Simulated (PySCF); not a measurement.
C5H13NOSi2 (SMILES N[SiH2][SiH2]OC1=CCCC1)

The calculation's input:

```
{"job": {"kind": "nmr", "xc": "PBE0", "basis": "pcSseg-1"}, "charge": 0, "multiplicity": 1}
N      4.715197     0.537139    -0.256152
Si     3.371866    -0.387848     0.307345
Si     1.558068     0.741221    -0.502876
O      0.362023    -0.134444     0.184567
C     -0.971930    -0.089556     0.032689
C     -1.691980     0.596573    -0.844031
C     -3.161385     0.366875    -0.648556
C     -3.215754    -0.835460     0.313070
C     -1.831630    -0.895432     0.974047
H      5.640406     0.157073    -0.143615
H      4.739864     1.527195    -0.080525
H      3.380299    -0.625002     1.770360
H      3.626156    -1.709487    -0.279398
H      1.377421     2.157153    -0.123113
H      1.393529     0.766851    -1.965865
H     -1.304105     1.261524    -1.594445
H     -3.676674     0.157086    -1.587348
H     -3.625536     1.253685    -0.205299
H     -4.013185    -0.735906     1.047859
H     -3.390368    -1.750581    -0.255364
H     -1.832832    -0.425325     1.961953
H     -1.459861    -1.913948     1.092278
```

Run with:

```sh
OMP_NUM_THREADS=1 python probes_run.py task.json out
```

Geometry: GFN2-xTB.

All numbers below come from PBE0/pcSseg-1, SCF density, gas phase, non-relativistic (PySCF).

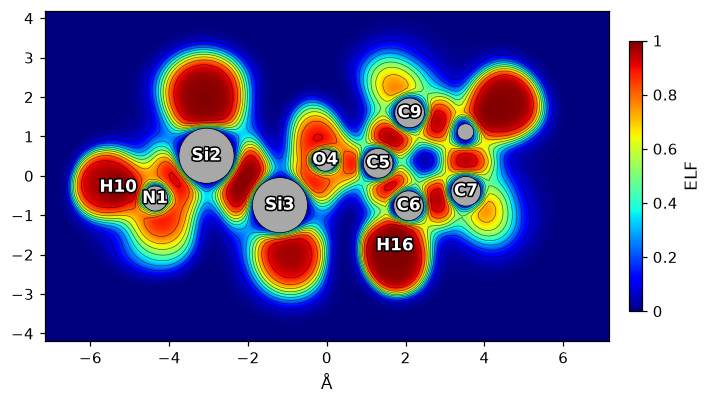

Figure 1. ELF on the plane of atoms C6, C5 and C9. Grey discs cover the atomic cores.

**Read the bonding off the picture.**

Atoms in the plane: N, Si, O, C and H. C–C (1.33 Å): the ELF peaks at about 0.90 between the atoms: a short, multiple covalent bond. C–O (1.34 Å): the ELF peaks at about 0.90 between the atoms, as expected for a polar covalent bond. Si–O (1.63 Å): the ELF peaks at about 0.85 between the atoms; a shared but strongly polarised pair. Si–N (1.73 Å): the ELF peaks at about 0.90 between the atoms; a polar covalent bond. Si–Si (2.28 Å): the ELF peaks at about 1 between the atoms (localised, covalent bonding). The ELF also peaks beside N1 and O4, away from the bonds: lone-pair regions.

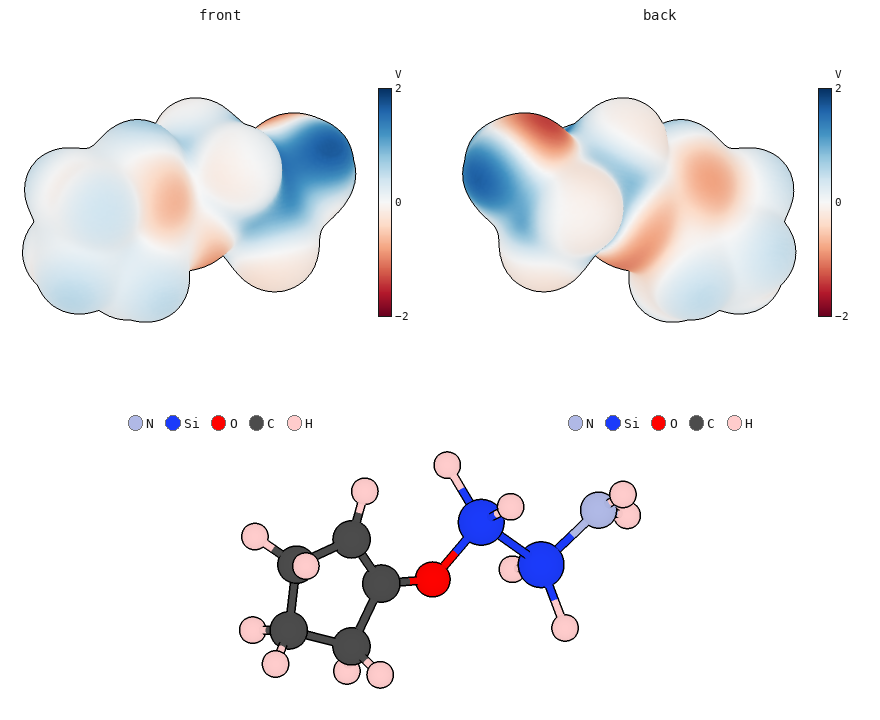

Figure 2. The electrostatic potential painted on the density surface at 0.002 e/bohr³, seen from the front and from behind; the colour scale runs from red (negative) to blue (positive). The bare structure is drawn below in the same view.

**Describe the electrostatic potential map.**

The most negative region (about −1.3 V, or −30 kcal/mol for a unit charge) lies over N1, the most positive (about +1.6 V, or +37 kcal/mol for a unit charge) over H10 and H11. N1 is a likely acceptor of a hydrogen bond.

Time and hardware: the PBE0/pcSseg-1 NMR shielding run behind this (22 atoms in its input) took 2 min (wall time) on one thread of Arm Neoverse N1, with a peak memory of 1.1 GiB. The host was shared with other jobs, which can slow a run.
